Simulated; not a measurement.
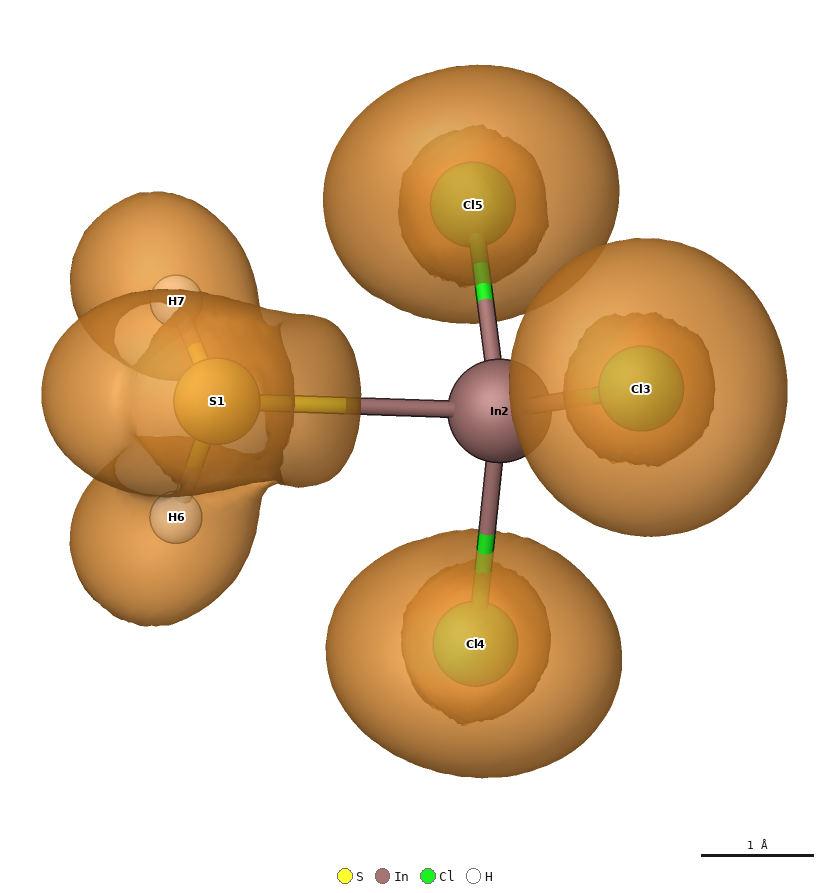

Figure 1: Cl3H2InS (SMILES [SH2+][In-]([Cl])([Cl])[Cl]). Isosurface of the ELF at 0.75 (orange), seen across its widest extent. Only the valence region is drawn (cores and ρ < 0.01 e/Å³ removed).

Geometry: PBE0-D4/def2-TZVP; core potentials replace the inner electrons of In.

Level of theory: RKS PBE0-D4/def2-TZVPP.

```xyz
7

S    -0.7732    0.7426    1.3118
In    0.7764   -0.6046   -0.4891
Cl    2.4622   -1.4391    0.8549
Cl   -0.9056   -2.0451   -1.1995
Cl    1.2246    1.2474   -1.8232
H    -1.8958    0.2108    0.7928
H    -0.8274    1.8202    0.5068
```

Describe the localisation domains.

The surface consists of three regions wrapped around Cl (the valence shell of each) and one joined region spread over several atoms (H, S), in which their bonds and any lone pairs are merged.

Values along some short contacts:
In–Cl (2.31 Å): the ELF peaks at about 0.80 in the valence shell of Cl, 0.8 Å from its nucleus, and drops to about 0.15 between the two atoms. In–S (2.73 Å): the ELF peaks at about 0.95 in the valence shell of S, 0.9 Å from its nucleus, and drops to about 0.15 between the two atoms.

Run time: the PBE0-D4/def2-TZVPP single point behind this (7 atoms in its input) needed 15 s (wall time) on 4 threads of Intel Xeon at 2.5 GHz. Command: `dft run in.yaml --threads 4 --pin off --events-out ev --progress --plain --max-ram 10444MiB`. The host was shared, so the time is rough. The program was a development build.
